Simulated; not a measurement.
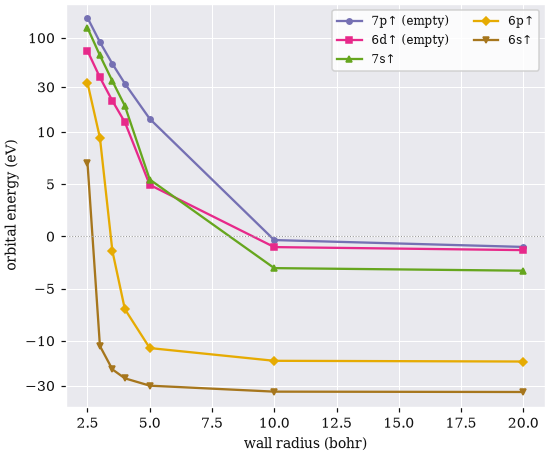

Atomic radium (Ra); electrons: [Rn] 7s2. It is put inside a hard spherical wall of varying radius. Computed with the in-house radial solver: scalar-relativistic Kohn-Sham, PBE, spin-polarised, spherical densities, point nucleus. The plot shows the outer orbital energies (spin up), on a scale that is linear within ±10 eV and logarithmic beyond.

Q: How do the levels move, and do any cross?

A: The levels rise as the wall closes in: 7s↑ goes from −3.28 eV at 20 bohr to 128.2 eV at 2.5 bohr and passes zero between 10 and 5 bohr. On compression 6d↑ drops below 7s↑ between 10 and 5 bohr; the level of higher l rises less. The fastest to rise is 7p↑ (by 164.9 eV), the slowest 6s↑ (by 42.0 eV): the wall presses hardest on the most extended orbitals.

Time and hardware: 7 timed runs behind this took 0.41 to 0.48 s of wall time each (median 0.44 s), on one thread (processor not recorded).
